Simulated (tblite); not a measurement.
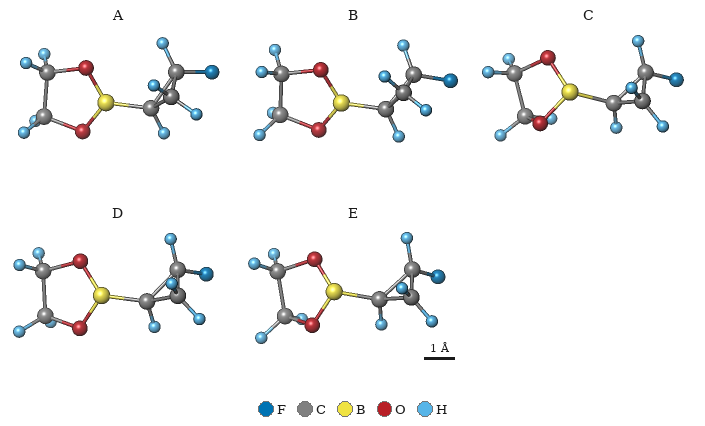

5 geometries from one relaxation of C5H8BFO2, in shuffled order. A ball-and-stick model, seen at a tilt.

Theory: tblite, GFN2-xTB geometry optimisation, gas phase. 

Question: Order the frames from highest to lowest energy.

Answer: C, E, D, A, B. They are steps 0, 10, 22, 36, 111, at +2.120 eV, +0.824 eV, +0.329 eV, +0.034 eV relative to the last. An H atom moves most after the best rigid fit: 1.61 Å. By element the largest moves are H 1.61 Å, O 1.49 Å, B 0.88 Å, F 0.49 Å, C 0.42 Å. Some distances before and after: B–O 1.478 → 1.368 Å, B–C 1.607 → 1.560 Å, C–C 1.505 → 1.548 Å, C–C 1.521 → 1.482 Å. Bond angles that change, for instance: B–O–C 98.0° → 109.0°, C–C–B 110.7° → 121.1°, O–B–O 102.4° → 112.5°. Groups turn about C–O by about 60°, C–C by about 50°. Over 111 geometry steps the energy falls by 2.120 eV. Cost: 0.59 s on 1 thread of Arm Neoverse V2 (shared host).
